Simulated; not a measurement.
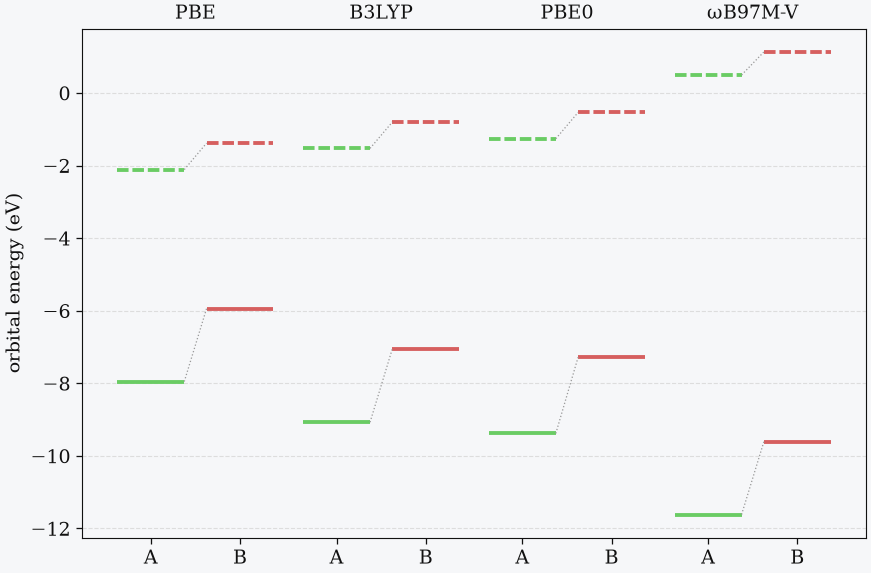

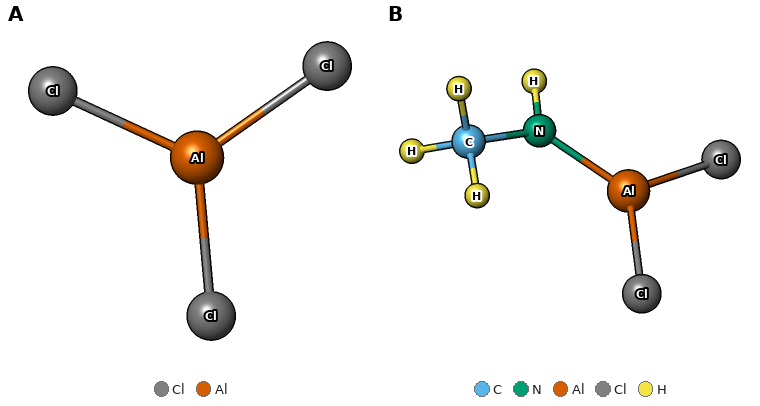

One change: A, AlCl₃ (SMILES [Cl][Al]([Cl])[Cl]), becomes B, CH₄AlCl₂N (SMILES C[NH][Al]([Cl])[Cl]). Cl on Al is replaced by CH₄N (bound through N). HOMO (solid) and LUMO (dashed) computed in def2-TZVPP at PBE0-D4/def2-TZVP geometries, both minima by their frequencies, gas phase. Empty levels above zero depend strongly on the basis.

> What does the change do to HOMO and LUMO?

PBE: the HOMO rises by 2.01 eV, the LUMO rises by 0.73 eV, and the separation goes from 5.84 to 4.56 eV. B3LYP: the HOMO rises by 2.02 eV, the LUMO rises by 0.72 eV, and the separation goes from 7.55 to 6.25 eV. PBE0: the HOMO rises by 2.10 eV, the LUMO rises by 0.73 eV, and the separation goes from 8.12 to 6.75 eV. ωB97M-V: the HOMO rises by 2.01 eV, the LUMO rises by 0.64 eV, and the separation goes from 12.11 to 10.74 eV.

> Do the functionals agree on the effect?

They agree on the direction for both levels; the HOMO shift lies between 2.01 and 2.10 eV and the LUMO shift between 0.64 and 0.73 eV, while the separations themselves differ by up to 6.3 eV between functionals.

Caveats: one conformer of each flexible molecule.
